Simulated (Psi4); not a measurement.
# C2F6 (hexafluoroethane) at MP3/6-31G(d) (spherical functions)

Aim: the vertical singlet–triplet gap of C2F6 (hexafluoroethane) at MP3/6-31G* (spherical functions), from 2 runs. 

The results are computed with Psi4 1.11.

1 further run of the same task is left out (it didn't finish).

## Step 1: The structure to begin with

The species is C2F6 (8 atoms), meant as a singlet with charge 0. SMILES: `FC(F)(F)C(F)(F)F`. The shape is that of a PBE0-D4/def2-TZVP optimisation.

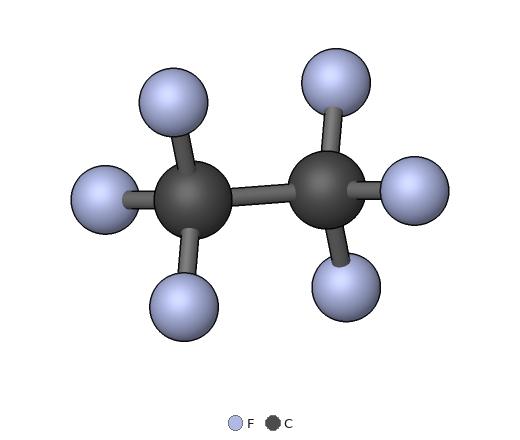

The structure, seen from a chosen angle (fluorine light blue, carbon dark grey).

## Step 2: A single-point energy at MP3/6-31G(d) (spherical functions)

Contents of run.py:

```python
import numpy as np
from ase.calculators.psi4 import Psi4
from ase import Atoms

mol = Atoms(['F', 'C', 'F', 'F', 'C', 'F', 'F', 'F'], positions=[
    [1.065570, -0.767260, 1.152000],
    [0.662650, -0.397300, -0.054910],
    [1.596070, 0.361280, -0.610920],
    [0.478560, -1.476610, -0.801220],
    [-0.662670, 0.397270, 0.054890],
    [-0.477000, 1.479670, 0.796360],
    [-1.068680, 0.762200, -1.152500],
    [-1.594500, -0.359250, 0.616310],
])
calc = Psi4(atoms=mol, method='mp3', basis='6-31G*', memory='2200MB', num_threads=1, charge=0, multiplicity=1, label='psi4-calc')
calc.psi4.set_options({'puream': True, 'e_convergence': 1e-09, 'd_convergence': 1e-08, 'scf_type': 'pk', 'num_frozen_docc': 8, 'mp_type': 'conv'})
mol.calc = calc

print(f'energy: {mol.get_potential_energy():.6f} eV')
```

Run with:

```bash
python run.py
```

psi4-calc.dat:

```text
=> Loading Basis Set <=

    Name: 6-31G*
    Role: ORBITAL
    Keyword: BASIS

         ---------------------------------------------------------
                                   SCF
                              RHF Reference
                        1 Threads,   2098 MiB Core
         ---------------------------------------------------------

  ==> Geometry <==

    Molecular point group: c1
    Full point group: C1

    Geometry (in Angstrom), charge = 0, multiplicity = 1:

       Center              X                  Y                   Z               Mass
    ------------   -----------------  -----------------  -----------------  -----------------
         F            1.065568985668    -0.767261521498     1.151997608877    18.998403162730
         C            0.662648985668    -0.397301521498    -0.054912391123    12.000000000000
         F            1.596068985668     0.361278478502    -0.610922391123    18.998403162730
         F            0.478558985668    -1.476611521498    -0.801222391123    18.998403162730
         C           -0.662671014332     0.397268478502     0.054887608877    12.000000000000
         F           -0.477001014332     1.479668478502     0.796357608877    18.998403162730
         F           -1.068681014332     0.762198478502    -1.152502391123    18.998403162730
         F           -1.594501014332    -0.359251521498     0.616307608877    18.998403162730

  Running in c1 symmetry.

  Rotational constants: A =      0.09515  B =      0.06161  C =      0.06161 [cm^-1]
  Rotational constants: A =   2852.44296  B =   1846.97178  C =   1846.97063 [MHz]
  Nuclear repulsion =  464.042411859137815

  Charge       = 0
  Multiplicity = 1
  Electrons    = 66
  Nalpha       = 33
  Nbeta        = 33

  ==> Algorithm <==

  SCF Algorithm Type is PK.
  DIIS enabled.
  MOM disabled.
  Fractional occupation disabled.
  Guess Type is SAD.
  Energy threshold   = 1.00e-09
  Density threshold  = 1.00e-08
  Integral threshold = 1.00e-12

  ==> Primary Basis <==

  Basis Set: 6-31G*
    Blend: 6-31G*
    Number of shells: 48
    Number of basis functions: 112
    Number of Cartesian functions: 120
    Spherical Harmonics?: true
    Max angular momentum: 2

  ==> Integral Setup <==

  Using in-core PK algorithm.
   Calculation information:
      Number of atoms:                   8
      Number of AO shells:              48
      Number of primitives:            120
      Number of atomic orbitals:       120
      Number of basis functions:       112

      Integral cutoff                 1.00e-12
      Number of threads:                 1

  Performing in-core PK
  Using 40049912 doubles for integral storage.
  We computed 587646 shell quartets total.
  Whereas there are 692076 unique shell quartets.

  ==> DiskJK: Disk-Based J/K Matrices <==

    J tasked:                  Yes
    K tasked:                  Yes
    wK tasked:                  No
    Memory [MiB]:             1573
    Schwarz Cutoff:          1E-12

  Minimum eigenvalue in the overlap matrix is 3.7024042011E-03.
  Reciprocal condition number of the overlap matrix is 8.6776799600E-04.
    Using symmetric orthogonalization.

  ==> Pre-Iterations <==

  SCF Guess: Superposition of Atomic Densities via on-the-fly atomic UHF (no occupation information).

   -------------------------
    Irrep   Nso     Nmo
   -------------------------
     A        112     112
   -------------------------
    Total     112     112
   -------------------------

  ==> Iterations <==

                        Total Energy        Delta E     RMS |[F,P]|

   @RHF iter SAD:  -671.67822804923640   -6.71678e+02   0.00000e+00
   @RHF iter   1:  -672.17947899041667   -5.01251e-01   6.36818e-03 ADIIS/DIIS
   @RHF iter   2:  -672.31176240748971   -1.32283e-01   3.95976e-03 ADIIS/DIIS
   @RHF iter   3:  -672.37488686469817   -6.31245e-02   4.56048e-04 ADIIS/DIIS
   @RHF iter   4:  -672.37638860773495   -1.50174e-03   1.14280e-04 ADIIS/DIIS
   @RHF iter   5:  -672.37652875281697   -1.40145e-04   2.62056e-05 DIIS
   @RHF iter   6:  -672.37653727854888   -8.52573e-06   3.43166e-06 DIIS
   @RHF iter   7:  -672.37653741583404   -1.37285e-07   5.18306e-07 DIIS
   @RHF iter   8:  -672.37653741818633   -2.35229e-09   5.95181e-08 DIIS
   @RHF iter   9:  -672.37653741822021   -3.38787e-11   9.89699e-09 DIIS
  Energy and wave function converged.

  ==> Post-Iterations <==

    Orbital Energies [Eh]
    ---------------------

    Doubly Occupied:

       1A    -26.372651     2A    -26.372648     3A    -26.372636
       4A    -26.372632     5A    -26.372628     6A    -26.372626
       7A    -11.550696     8A    -11.550147     9A     -1.781739
      10A     -1.756649    11A     -1.675872    12A     -1.675867
      13A     -1.665555    14A     -1.665550    15A     -1.085417
      16A     -0.966011    17A     -0.901733    18A     -0.873874
      19A     -0.873872    20A     -0.842853    21A     -0.842852
      22A     -0.758169    23A     -0.737558    24A     -0.737556
      25A     -0.735277    26A     -0.735276    27A     -0.700437
      28A     -0.700435    29A     -0.682653    30A     -0.682651
      31A     -0.679458    32A     -0.671689    33A     -0.584858

    Virtual:

      34A      0.293073    35A      0.293077    36A      0.407296
      37A      0.412361    38A      0.446934    39A      0.501270
      40A      0.501278    41A      0.642896    42A      0.654452
      43A      0.705523    44A      0.705525    45A      0.777608
      46A      0.777611    47A      0.884461    48A      1.080357
      49A      1.307534    50A      1.307537    51A      1.397745
      52A      1.397752    53A      1.402277    54A      1.402283
      55A      1.431658    56A      1.471667    57A      1.567876
      58A      1.568151    59A      1.568153    60A      1.589873
      61A      1.589877    62A      1.626529    63A      1.626529
      64A      1.635493    65A      1.644395    66A      1.653548
      67A      1.653549    68A      1.685532    69A      1.735296
      70A      1.735303    71A      1.896710    72A      1.907130
      73A      1.907138    74A      1.998421    75A      1.998424
      76A      2.057980    77A      2.057980    78A      2.068641
      79A      2.089307    80A      2.089309    81A      2.099782
      82A      2.169335    83A      2.176734    84A      2.286432
      85A      2.286433    86A      2.296400    87A      2.296402
      88A      2.347412    89A      2.357071    90A      2.359560
      91A      2.402134    92A      2.402147    93A      2.429600
      94A      2.429605    95A      2.676073    96A      2.676080
      97A      2.688910    98A      2.718360    99A      2.744530
     100A      2.744551   101A      2.965141   102A      3.084107
     103A      3.084108   104A      3.150675   105A      3.266962
     106A      3.266969   107A      3.382587   108A      3.419197
     109A      3.419200   110A      3.442082   111A      3.442087
     112A      3.537127

    Final Occupation by Irrep:
              A
    DOCC [    33 ]
    NA   [    33 ]
    NB   [    33 ]

  @RHF Final Energy:  -672.37653741822021

   => Energetics <=

    Nuclear Repulsion Energy =            464.0424118591378146
    One-Electron Energy =               -1860.1368477231194447
    Two-Electron Energy =                 723.7178984457615343
    Total Energy =                       -672.3765374182202095

Computation Completed

Properties will be evaluated at   0.000000,   0.000000,   0.000000 [a0]

Properties computed using the SCF density matrix

 Multipole Moments:

 ------------------------------------------------------------------------------------
     Multipole            Electronic (a.u.)      Nuclear  (a.u.)        Total (a.u.)
 ------------------------------------------------------------------------------------

 L = 1.  Multiply by 2.5417464519 to convert [e a0] to [Debye]
 Dipole X            :         -0.0000451           -0.0000131           -0.0000582
 Dipole Y            :         -0.0000625           -0.0000197           -0.0000822
 Dipole Z            :         -0.0000542           -0.0000148           -0.0000689
 Magnitude           :                                                    0.0001220

 ------------------------------------------------------------------------------------

	total time  =          4 seconds =       0.07 minutes
 MINTS: Wrapper to libmints.

   Calculation information:
      Number of threads:                 1
      Number of atoms:                   8
      Number of AO shells:              48
      Number of SO shells:              48
      Number of primitives:            120
      Number of atomic orbitals:       120
      Number of basis functions:       112

      Number of irreps:                  1
      Integral cutoff                 1.00e-12
      Number of functions per irrep: [ 112 ]

 OEINTS: Overlap, kinetic, potential, dipole, and quadrupole integrals
         stored in file 35.

      Computing two-electron integrals...done
      Computed 18351059 non-zero two-electron integrals.
        Stored in file 33.

  Module OCC Options:
  ----------------------------------------------------------------------------
  ACTIVE                        => (empty)
  BASIS_RELATIVISTIC            => (empty)
  BENCH                         => (empty)
  CACHELEVEL                    => (empty)
  CCL_ENERGY                    => (empty)
  CC_MAXITER                    => (empty)
  CC_TYPE                       => (empty)
  CEPA_OS_SCALE                 => (empty)
  CEPA_SOS_SCALE                => (empty)
  CEPA_SS_SCALE                 => (empty)
  CEPA_TYPE                     => (empty)
  CI_TYPE                       => (empty)
  CUBEPROP_BASIS_FUNCTIONS      => (empty)
  CUBEPROP_FILEPATH             => (empty)
  CUBEPROP_ISOCONTOUR_THRESHOLD => (empty)
  CUBEPROP_ORBITALS             => (empty)
  CUBEPROP_TASKS                => (empty)
  CUBIC_BASIS_TOLERANCE         => (empty)
  CUBIC_BLOCK_MAX_POINTS        => (empty)
  CUBIC_GRID_OVERAGE            => (empty)
  CUBIC_GRID_SPACING            => (empty)
  CUTOFF                        => (empty)
  DDX                           => (empty)
  DEBUG                         => (empty)
  DERTYPE                       => (empty)
  DF_BASIS_CC                   => (empty)
  DIE_IF_NOT_CONVERGED          => (empty)
  DIIS_MAX_VECS                 => (empty)
  DIIS_MIN_VECS                 => (empty)
  DKH_ORDER                     => (empty)
  DOCC                          => (empty)
  DO_DIIS                       => (empty)
  DO_LEVEL_SHIFT                => (empty)
  DO_SCS                        => (empty)
  DO_SOS                        => (empty)
  E3_SCALE                      => (empty)
  EA_POLES                      => (empty)
  EKT_EA                        => (empty)
  EKT_IP                        => (empty)
  EP_EA_POLES                   => (empty)
  EP_IP_POLES                   => (empty)
  EP_MAXITER                    => (empty)
  EXTERNAL_POTENTIAL_SYMMETRY   => (empty)
  E_CONVERGENCE                 => 1e-09           !
  FREEZE_CORE                   => (empty)
  FREEZE_CORE_POLICY            => (empty)
  FROZEN_DOCC                   => (empty)
  FROZEN_UOCC                   => (empty)
  INTEGRAL_PACKAGE              => (empty)
  IP_POLES                      => (empty)
  LEVEL_SHIFT                   => (empty)
  LITERAL_CFOUR                 => (empty)
  LS_THC_BASIS_TOLERANCE        => (empty)
  LS_THC_DF                     => (empty)
  LS_THC_PRUNING_SCHEME         => (empty)
  LS_THC_RADIAL_POINTS          => (empty)
  LS_THC_SPHERICAL_POINTS       => (empty)
  LS_THC_S_EPSILON              => (empty)
  LS_THC_WEIGHTS_TOLERANCE      => (empty)
  MAT_NUM_COLUMN_PRINT          => (empty)
  MAX_MOGRAD_CONVERGENCE        => (empty)
  MAX_RADIAL_MOMENT             => (empty)
  MBIS_D_CONVERGENCE            => (empty)
  MBIS_MAXITER                  => (empty)
  MBIS_PRUNING_SCHEME           => (empty)
  MBIS_RADIAL_POINTS            => (empty)
  MBIS_SPHERICAL_POINTS         => (empty)
  MOGRAD_DAMPING                => (empty)
  MOLDEN_WITH_VIRTUAL           => (empty)
  MO_MAXITER                    => (empty)
  MO_READ                       => (empty)
  MO_STEP_MAX                   => (empty)
  MO_WRITE                      => (empty)
  MP2_OS_SCALE                  => (empty)
  MP2_SOS_SCALE                 => (empty)
  MP2_SOS_SCALE2                => (empty)
  MP2_SS_SCALE                  => (empty)
  MP2_TYPE                      => (empty)
  MP_TYPE                       => CONV            !
  NAT_ORBS                      => (empty)
  NUM_FROZEN_DOCC               => 8               !
  NUM_FROZEN_UOCC               => (empty)
  NUM_GPUS                      => (empty)
  OCC_ORBS_PRINT                => (empty)
  OEPROP                        => (empty)
  OPT_METHOD                    => (empty)
  ORBITAL_OPTIMIZER_PACKAGE     => (empty)
  ORB_OPT                       => FALSE           !
  ORB_RESP_SOLVER               => (empty)
  ORTH_TYPE                     => (empty)
  OS_SCALE                      => (empty)
  PARENT_SYMMETRY               => (empty)
  PCG_BETA_TYPE                 => (empty)
  PCG_CONVERGENCE               => (empty)
  PCG_MAXITER                   => (empty)
  PCM                           => (empty)
  PE                            => (empty)
  PRINT                         => (empty)
  PRINT_NOONS                   => (empty)
  PROPERTIES                    => (empty)
  PROPERTIES_ORIGIN             => (empty)
  PUREAM                        => TRUE            !
  QC_MODULE                     => (empty)
  RAS1                          => (empty)
  RAS2                          => (empty)
  RAS3                          => (empty)
  RAS4                          => (empty)
  RELATIVISTIC                  => (empty)
  RELAXED                       => (empty)
  REMP_A                        => (empty)
  RESTRICTED_DOCC               => (empty)
  RESTRICTED_UOCC               => (empty)
  RMS_MOGRAD_CONVERGENCE        => (empty)
  R_CONVERGENCE                 => (empty)
  SCF_TYPE                      => PK              !
  SCREENING                     => (empty)
  SCS_TYPE                      => (empty)
  SOCC                          => (empty)
  SOS_TYPE                      => (empty)
  SPIN_SCALE_TYPE               => NONE            !
  SS_SCALE                      => (empty)
  SYMMETRIZE                    => (empty)
  TPDM_ABCD_TYPE                => (empty)
  WFN                           => (empty)
  WFN_TYPE                      => OMP3            !
  WRITER_FILE_LABEL             => (empty)
  ZORA_BASIS_TOLERANCE          => (empty)
  ZORA_NR_DEBUG                 => (empty)
  ZORA_PRUNING_SCHEME           => (empty)
  ZORA_RADIAL_POINTS            => (empty)
  ZORA_SPHERICAL_POINTS         => (empty)

 ==============================================================================
 ==============================================================================
 ==============================================================================

                             MP3

 ==============================================================================
 ==============================================================================
 ==============================================================================

	MO spaces per irreps...

	IRREP   FC    OCC   VIR  FV
	==============================
	   A     8    25    79    0
	==============================

	Computing MP2 energy using SCF MOs (Canonical MP2)...
	==============================================================================
	Nuclear Repulsion Energy (a.u.)    :   464.04241185913781
	SCF Energy (a.u.)                  :  -672.37653741822021
	REF Energy (a.u.)                  :  -672.37653741822021
	Alpha-Alpha Contribution (a.u.)    :    -0.17820589961733
	Alpha-Beta Contribution (a.u.)     :    -0.89987499578414
	Beta-Beta Contribution (a.u.)      :    -0.17820589961733
	Scaled_SS Correlation Energy (a.u.):    -0.11880393307822
	Scaled_OS Correlation Energy (a.u.):    -1.07984999494097
	SCS-MP2 Total Energy (a.u.)        :  -673.57519134623942
	SOS-MP2 Total Energy (a.u.)        :  -673.54637491273957
	SCSN-MP2 Total Energy (a.u.)       :  -673.00382218487323
	SCS-MP2-VDW Total Energy (a.u.)    :  -673.70658331244124
	SOS-PI-MP2 Total Energy (a.u.)     :  -673.63636241231802
	MP2 Correlation Energy (a.u.)      :    -1.25628679501881
	MP2 Total Energy (a.u.)            :  -673.63282421323902
	==============================================================================

	Computing MP3 energy using SCF MOs (Canonical MP3)...
	==============================================================================
	Nuclear Repulsion Energy (a.u.)    :   464.04241185913781
	SCF Energy (a.u.)                  :  -672.37653741822021
	REF Energy (a.u.)                  :  -672.37653741822021
	Alpha-Alpha Contribution (a.u.)    :    -0.16121966575819
	Alpha-Beta Contribution (a.u.)     :    -0.92606784156504
	Beta-Beta Contribution (a.u.)      :    -0.16121966575819
	MP2.5 Correlation Energy (a.u.)    :    -1.25239698405011
	MP2.5 Total Energy (a.u.)          :  -673.62893440227026
	SCS-MP3 Total Energy (a.u.)        :  -673.57324644075504
	3rd Order Energy (a.u.)            :     0.00777962193740
	MP3 Correlation Energy (a.u.)      :    -1.24850717308143
	MP3 Total Energy (a.u.)            :  -673.62504459130162
	==============================================================================

	total time  =         13 seconds =       0.22 minutes
```

Standard output:

```text
energy: -18330.271124 eV
```

It took 24 s on 1 thread of Intel Xeon Platinum 8259CL at 2.50GHz (Skylake/Cascade Lake), shared host; peak memory 1.1 GiB.

(Continued in part 2 of 2.)
